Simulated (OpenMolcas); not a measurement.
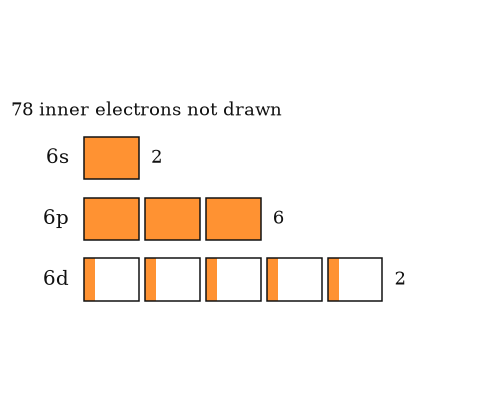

**Figure 1.** The outer shells of the leading configuration of the lowest level: a box for each of the 2l + 1 orbitals, shaded by the share of the shell that is filled, with the electron count at the right.

Multiconfigurational calculation for Th²⁺

System: Th²⁺.
Method: state-averaged RASSCF, active space 8 electrons in the shells 6p 6d; RAS1 6p with at most 2 holes, basis ANO-RCC-VQZP, DKH2 scalar Hamiltonian, spin-orbit coupling by RASSI with atomic mean-field integrals (OpenMolcas).

### The input
```
&GATEWAY
Coord
1

Th 0.0 0.0 0.0
Basis=ANO-RCC-VQZP
Group=XYZ
NoMove
AngMom=0.0 0.0 0.0
AMFI
&SEWARD
&RASSCF
FileOrb=start.orb
Symmetry=1
Spin=3
nActEl=2 0 0
Inactive=21 22
Ras2=5 0
CIRoot=10 10 1
SDav=10
CIMx=300
Iter=120 100
PrWF=0.3
OrbListing=Nothing
MaxOrb=0
Atom
>>> COPY $Project.JobIph JOBPRE
&RASSCF
FileOrb=start.orb
Symmetry=1
Spin=3
nActEl=8 2 0
Inactive=21 19
Ras1=0 3
Ras2=5 0
CIRoot=10 10 1
SDav=580
CIMx=300
Iter=120 100
PrWF=0.3
OrbListing=Nothing
MaxOrb=0
Thrs=2.0e-7 1.0e-1 5.0e-4
Atom
>>> COPY $Project.JobIph JOB001
&RASSCF
FileOrb=start.orb
Symmetry=1
Spin=1
nActEl=8 2 0
Inactive=21 19
Ras1=0 3
Ras2=5 0
CIRoot=15 15 1
SDav=450
CIMx=300
Iter=120 100
PrWF=0.3
OrbListing=Nothing
MaxOrb=0
Thrs=2.0e-7 1.0e-1 5.0e-4
Atom
>>> COPY $Project.JobIph JOB002
&RASSI
NrOfJobIphs=2 10 15
1 2 3 4 5 6 7 8 9 10
1 2 3 4 5 6 7 8 9 10 11 12 13 14 15
IphNames
JOB001
JOB002
EJob
SpinOrbit
DIPRint=1.0
SOCoupling=1000.0
Subsets=2
MEES
Property=10
'ANGMOM' 1 'ANGMOM' 2 'ANGMOM' 3 'MLTPL  1' 1 'MLTPL  1' 2 'MLTPL  1' 3
'AMFI' 1 'AMFI' 2 'AMFI' 3 'MLTPL  2' 6
SOProperty=3
'ANGMOM' 1 'ANGMOM' 2 'ANGMOM' 3
```

The file start.orb holds starting orbitals from an earlier step. A driver script formed the levels outside the program, from RASSI's spin-orbit matrix and the active-space energies, averaged over the components of each term or state.

Launched with:
```bash
OMP_NUM_THREADS=1 MOLCAS_MEM=1689 MOLCAS_PROJECT=a pymolcas a.inp > a.log  # once for each step of the input, in one work folder
```

### Log (extracts)
```
--- SEWARD ---
Basis set label: TH.ANO-RCC...10S9P7D5F3G2H.

      Electronic valence basis set:
      ------------------
      Associated Effective Charge  90.000000 au
      Associated Actual Charge     90.000000 au
      Nuclear Model: Point charge

      Shell  nPrim  nBasis  Cartesian Spherical Contaminant
         s      27      10        X
         p      24       9        X
         d      18       7                 X
         f      14       5                 X
         g       6       3                 X
         h       3       2                 X
                  Relativistic Douglas-Kroll-Hess integrals:
                    - DKH order of Hamiltonian: 2
                    - DKH order of Properties : 0
                  Atomic mean-field integrals
--- RASSCF ---
Wave function specifications:
      -----------------------------

      Number of closed shell electrons          80
      Number of electrons in active shells       8
      Max number of holes in RAS1 space          2
      Max nr of electrons in RAS3 space          0
      Number of inactive orbitals               40
      Number of active orbitals                  8
      Number of secondary orbitals             108
      Spin quantum number                      1.0
      State symmetry                             1
Orbital specifications:
      -----------------------

      Symmetry species                           1   2
                                                ag  au
      Frozen orbitals                            0   0
      Inactive orbitals                         21  19
      Active orbitals                            5   3
      RAS1 orbitals                              0   3
      RAS2 orbitals                              5   0
      RAS3 orbitals                              0   0
      Secondary orbitals                        46  62
      Deleted orbitals                           0   0
      Number of basis functions                 72  84
      Number of CSFs                           580
      Number of root(s) required                10
      Iter CI   SX   CI       RASSCF       Energy    max ROT     max BLB   max BLB  Level Ln srch  Step   QN
          iter iter root      energy       change     param      element    value   shift minimum  type update
 Nr of preliminary CI iterations:   1
      Total energies have been shifted. Add               -26000.00 au
        1   1   10    0  -419.96226172    0.00E+00   2.64E-02   26  35 1  6.04E-03*  0.00   0.00    SX    NO
        2   1   10    0  -419.96317365   -9.12E-04* -3.37E-03   20  26 2  5.33E-03*  0.00   0.00    SX    NO
        3   1    9    0  -419.96322051   -4.69E-05*  2.21E-03   17  32 1 -1.31E-03*  0.00   0.00    SX    NO
        4   1    9    0  -419.96322578   -5.28E-06*  6.51E-04   20  26 2  6.98E-04*  0.00   0.00    SX    NO
        5   1    8    0  -419.96322676   -9.78E-07*  2.36E-04   13  57 2 -3.32E-04   0.00   0.68    QN   YES
        6   1    7    0  -419.96322707   -3.07E-07*  1.88E-05   21  27 1 -1.00E-05   0.00   1.01    QN   YES
        7   1    6    0  -419.96322707   -7.02E-10  -2.53E-06   20  26 2  2.61E-06   0.00   1.07    QN   YES
      Convergence after  7 iterations
        8   1    6    0  -419.96322707   -3.27E-11  -2.53E-06   13  57 2  4.07E-07   0.00   1.07    QN   YES
      Natural orbitals and occupation numbers for root  1
      sym 1:   0.592125   0.006397   0.591923   0.416514   0.416291
      sym 2:   1.992644   1.991590   1.992518
      Natural orbitals and occupation numbers for root  2
      sym 1:   0.922125   0.922100   0.086436   0.086387   0.006201
      sym 2:   1.991978   1.992173   1.992600
      Natural orbitals and occupation numbers for root  3
      sym 1:   0.725586   0.282876   0.283039   0.725443   0.006306
      sym 2:   1.991691   1.992729   1.992331
::    RASSCF root number  1 Total energy: -26419.97299840
::    RASSCF root number  2 Total energy: -26419.97299840
::    RASSCF root number  3 Total energy: -26419.97299840
::    RASSCF root number  4 Total energy: -26419.97299840
::    RASSCF root number  5 Total energy: -26419.97299840
::    RASSCF root number  6 Total energy: -26419.97299840
::    RASSCF root number  7 Total energy: -26419.97299840
::    RASSCF root number  8 Total energy: -26419.94042730
::    RASSCF root number  9 Total energy: -26419.94042730
::    RASSCF root number 10 Total energy: -26419.94042730
--- RASSCF ---
Wave function specifications:
      -----------------------------

      Number of closed shell electrons          80
      Number of electrons in active shells       8
      Max number of holes in RAS1 space          2
      Max nr of electrons in RAS3 space          0
      Number of inactive orbitals               40
      Number of active orbitals                  8
      Number of secondary orbitals             108
      Spin quantum number                      0.0
      State symmetry                             1
Orbital specifications:
      -----------------------

      Symmetry species                           1   2
                                                ag  au
      Frozen orbitals                            0   0
      Inactive orbitals                         21  19
      Active orbitals                            5   3
      RAS1 orbitals                              0   3
      RAS2 orbitals                              5   0
      RAS3 orbitals                              0   0
      Secondary orbitals                        46  62
      Deleted orbitals                           0   0
      Number of basis functions                 72  84
      Number of CSFs                           450
      Number of root(s) required                15
      Iter CI   SX   CI       RASSCF       Energy    max ROT     max BLB   max BLB  Level Ln srch  Step   QN
          iter iter root      energy       change     param      element    value   shift minimum  type update
 Nr of preliminary CI iterations:   1
      Total energies have been shifted. Add               -26000.00 au
        1   1    8    0  -419.92838329    0.00E+00  -1.58E-02   23  42 1  2.21E-03*  0.00   0.00    SX    NO
        2   1   10    0  -419.92864138   -2.58E-04*  3.09E-03   20  26 2 -2.45E-03*  0.00   0.00    SX    NO
        3   1    9    0  -419.92865605   -1.47E-05*  1.23E-03   21  29 1 -6.69E-04*  0.00   0.00    SX    NO
        4   1    8    0  -419.92865773   -1.68E-06*  3.99E-04   20  26 2 -3.76E-04   0.00   0.00    SX    NO
        5   1    8    0  -419.92865804   -3.12E-07*  1.19E-04   13  57 2  1.87E-04   0.00   0.67    QN   YES
        6   1    6    0  -419.92865814   -9.67E-08   7.85E-06   13  57 2 -5.72E-06   0.00   1.00    QN   YES
      Convergence after  6 iterations
        7   1    6    0  -419.92865814   -1.16E-10   7.85E-06   13  57 2  1.35E-06   0.00   1.00    QN   YES
      Natural orbitals and occupation numbers for root  1
      sym 1:   0.369085   0.575710   0.014613   0.488977   0.575942
      sym 2:   1.991018   1.993108   1.991546
      Natural orbitals and occupation numbers for root  2
      sym 1:   0.575942   0.575710   0.449572   0.416384   0.006719
      sym 2:   1.991192   1.991338   1.993143
      Natural orbitals and occupation numbers for root  3
      sym 1:   0.213917   0.575942   0.566860   0.091898   0.575710
      sym 2:   1.992767   1.990675   1.992230
::    RASSCF root number  1 Total energy: -26419.94465940
::    RASSCF root number  2 Total energy: -26419.94465940
::    RASSCF root number  3 Total energy: -26419.94465940
::    RASSCF root number  4 Total energy: -26419.94465940
::    RASSCF root number  5 Total energy: -26419.94465940
::    RASSCF root number  6 Total energy: -26419.92661140
::    RASSCF root number  7 Total energy: -26419.92661140
::    RASSCF root number  8 Total energy: -26419.92661140
::    RASSCF root number  9 Total energy: -26419.92661140
::    RASSCF root number 10 Total energy: -26419.92661140
::    RASSCF root number 11 Total energy: -26419.92661140
::    RASSCF root number 12 Total energy: -26419.92661140
::    RASSCF root number 13 Total energy: -26419.92661140
::    RASSCF root number 14 Total energy: -26419.92661140
::    RASSCF root number 15 Total energy: -26419.86707249
--- RASSI ---
SPIN-FREE ENERGIES:
  (Shifted by EMIN (a.u.) =     -26419.9729983999)

 SF State       Relative EMIN(au)   Rel lowest level(eV)    D:o, cm**(-1)      L_eff

     1             0.0000000000        0.0000000000              0.0000         3.0
     2             0.0000000000        0.0000000000              0.0000         3.0
     3             0.0000000000        0.0000000000              0.0000         3.0
     4             0.0000000000        0.0000000000              0.0000         3.0
     5             0.0000000000        0.0000000000              0.0000         3.0
     6             0.0000000000        0.0000000000              0.0000         3.0
     7             0.0000000000        0.0000000000              0.0000         3.0
    11             0.0283390048        0.7711436041           6219.6926         2.0
    12             0.0283390048        0.7711436041           6219.6926         2.0
    13             0.0283390048        0.7711436041           6219.6926         2.0
    14             0.0283390048        0.7711436041           6219.6926         2.0
    15             0.0283390048        0.7711436041           6219.6926         2.0
    10             0.0325711032        0.8863048688           7148.5309         1.0
     8             0.0325711032        0.8863048688           7148.5309         1.0
     9             0.0325711032        0.8863048688           7148.5309         1.0
    16             0.0463869976        1.2622545074          10180.7692         4.0
    17             0.0463869976        1.2622545074          10180.7692         4.0
    18             0.0463869976        1.2622545074          10180.7692         4.0
    19             0.0463869976        1.2622545074          10180.7692         4.0
    20             0.0463869976        1.2622545074          10180.7692         4.0
    21             0.0463869976        1.2622545074          10180.7692         4.0
    22             0.0463869976        1.2622545074          10180.7692         4.0
    23             0.0463869976        1.2622545074          10180.7692         4.0
    24             0.0463869976        1.2622545074          10180.7692         4.0
    25             0.1059259071        2.8823907708          23248.0494         0.0
     Dipole printing threshold changed to   1.00000000E+00
Eigenvalues of complex Hamiltonian:
   -----------------------------------
  (Shifted by EMIN (a.u.) =     -26419.9729983999)

 SO State       Relative EMIN(au)   Rel lowest level(eV)    D:o, cm**(-1)     J-value

     1            -0.0235110976        0.0000000000              0.0000         1.5
     2            -0.0235110976        0.0000000001              0.0000         1.6
     3            -0.0235110976        0.0000000001              0.0000         1.5
     4            -0.0235110976        0.0000000001              0.0000         1.5
     5            -0.0235110976        0.0000000001              0.0000         1.7
     6            -0.0047691547        0.5099942458           4113.3810         2.7
     7            -0.0047691547        0.5099942458           4113.3810         2.5
     8            -0.0047691547        0.5099942458           4113.3810         2.5
     9            -0.0047691547        0.5099942458           4113.3810         2.0
    10            -0.0047691547        0.5099942458           4113.3810         1.6
    11            -0.0047691547        0.5099942458           4113.3810         2.5
    12            -0.0047691547        0.5099942458           4113.3810         2.6
    13             0.0117059072        0.9583035189           7729.2391         3.0
    14             0.0117059072        0.9583035189           7729.2391         1.9
    15             0.0117059072        0.9583035189           7729.2391         3.1
    16             0.0117059072        0.9583035189           7729.2391         3.5
    17             0.0117059072        0.9583035189           7729.2391         2.7
    18             0.0117059072        0.9583035189           7729.2391         3.1
    19             0.0117059072        0.9583035189           7729.2391         3.7
    20             0.0117059072        0.9583035189           7729.2391         3.5
    21             0.0117059072        0.9583035189           7729.2391         3.7
    22             0.0172746972        1.1098380154           8951.4473         0.0
    23             0.0216890147        1.2299577133           9920.2780         1.6
    24             0.0216890147        1.2299577132           9920.2780         1.7
    25             0.0216890147        1.2299577132           9920.2780         1.8
    26             0.0216890147        1.2299577134           9920.2780         1.4
    27             0.0216890147        1.2299577133           9920.2780         1.1
    28             0.0278632070        1.3979660459          11275.3566         0.6
    29             0.0278632070        1.3979660459          11275.3566         0.6
    30             0.0278632070        1.3979660459          11275.3566         1.0
    31             0.0483634680        1.9558065659          15774.6438         1.7
    32             0.0483634680        1.9558065660          15774.6438         1.8
    33             0.0483634680        1.9558065659          15774.6438         1.4
    34             0.0483634680        1.9558065659          15774.6438         1.5
    35             0.0483634680        1.9558065658          15774.6438         1.5
    36             0.0489885545        1.9728160358          15911.8344         2.1
    37             0.0489885545        1.9728160358          15911.8344         2.0
    38             0.0489885545        1.9728160358          15911.8344         3.5
    39             0.0489885545        1.9728160358          15911.8344         3.3
    40             0.0489885545        1.9728160358          15911.8344         3.3
    41             0.0489885545        1.9728160358          15911.8344         3.5
Weights of the five most important spin-orbit-free states for each spin-orbit state.

 SO State  Total energy (au)           Spin-free states, spin, and weights
 -------------------------------------------------------------------------------------------------------
    1        -0.023511       1 1.0  0.3273    7 1.0  0.2592    5 1.0  0.2239   11 0.0  0.0701    2 1.0  0.0474
    2        -0.023511       3 1.0  0.1680    7 1.0  0.1489    2 1.0  0.1425    1 1.0  0.1411    6 1.0  0.1386
    3        -0.023511       3 1.0  0.2079    4 1.0  0.1668    2 1.0  0.1568    7 1.0  0.1182    1 1.0  0.1093
    4        -0.023511       4 1.0  0.3161    5 1.0  0.2287    6 1.0  0.1804   12 0.0  0.0742    7 1.0  0.0631
    5        -0.023511       2 1.0  0.2748    3 1.0  0.2315    6 1.0  0.2066    5 1.0  0.1056   13 0.0  0.0630
    6        -0.004769       7 1.0  0.4774    2 1.0  0.2623    6 1.0  0.1252    5 1.0  0.0542    4 1.0  0.0316
    7        -0.004769       4 1.0  0.4124    3 1.0  0.1830    2 1.0  0.1337    6 1.0  0.1122    1 1.0  0.0959
    8        -0.004769       7 1.0  0.3757    2 1.0  0.2905    6 1.0  0.2001    5 1.0  0.0542    1 1.0  0.0491
    9        -0.004769       4 1.0  0.2760    6 1.0  0.2076    3 1.0  0.2027    2 1.0  0.1216    5 1.0  0.1005
   10        -0.004769       5 1.0  0.4829    4 1.0  0.1699    2 1.0  0.1283    3 1.0  0.1183    6 1.0  0.0665
   11        -0.004769       3 1.0  0.4498    5 1.0  0.1767    6 1.0  0.1611    4 1.0  0.0588    7 1.0  0.0563
   12        -0.004769       1 1.0  0.6836    6 1.0  0.1273    5 1.0  0.0917    7 1.0  0.0364    4 1.0  0.0307
```

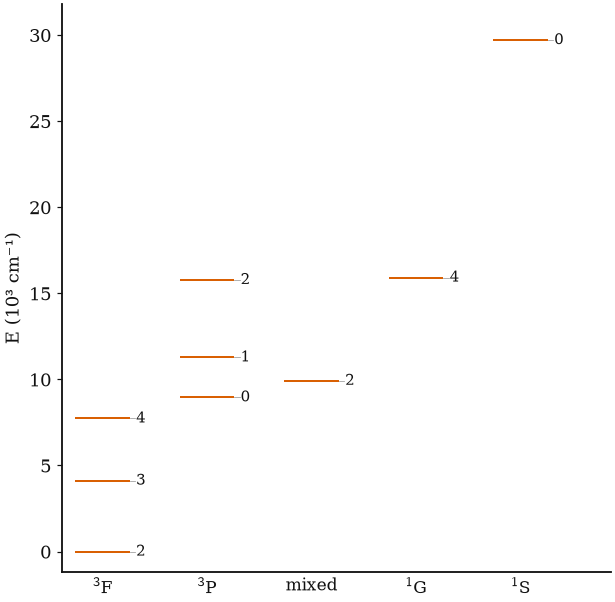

**Figure 2.** Level diagram of Th²⁺ (thorium, Z = 90). The lowest level is 6d² ³F₂. The first excited level, 6d² ³F₃, lies at 4,110 cm⁻¹. The ground term spreads over 7,730 cm⁻¹ in the order J = 2, 3, 4, a normal multiplet. All levels drawn have even parity, so no electric dipole line joins them. The leading LS term holds 86 % of a level on average, 91 % of the ground level. The ground level has g = 0.697. Spin-orbit coupling puts the ground level 5,160 cm⁻¹ below the lowest spin-free term.

| Configuration | Level | E (cm⁻¹) | LS purity (%) |
| --- | --- | --- | --- |
| 6d² | ³F₂ | 0 | 91 |
| 6d² | ³F₃ | 4,113 | 100 |
| 6d² | ³F₄ | 7,729 | 93 |
| 6d² | ³P₀ | 8,951 | 94 |
| 6d² | J = 2 (even, mixed) | 9,920 | 53 |
| 6d² | ³P₁ | 11,280 | 100 |
| 6d² | ³P₂ | 15,770 | 59 |
| 6d² | ¹G₄ | 15,910 | 93 |
| 6d² | ¹S₀ | 29,700 | 94 |

### Results in brief

- outcome: converged
- lowest level: 6d² ³F₂
- first excited level: 6d² ³F₃, 4,113 cm⁻¹
- energy of the lowest spin-free term: −26419.97300 hartree
- energy of the lowest spin-orbit level: −26419.99651 hartree
- largest spread among components of a term: 0.0 cm⁻¹
- hardware: 1 CPU thread, shared host
- wall time: 44 s

### Remarks

Without dynamic correlation the splittings between terms come out too large, often by 20 to 50 %. Caveats: extra active shells serve correlation only, their own levels not computed; listed ground configuration lies outside the active space; only configurations of the active space are included.
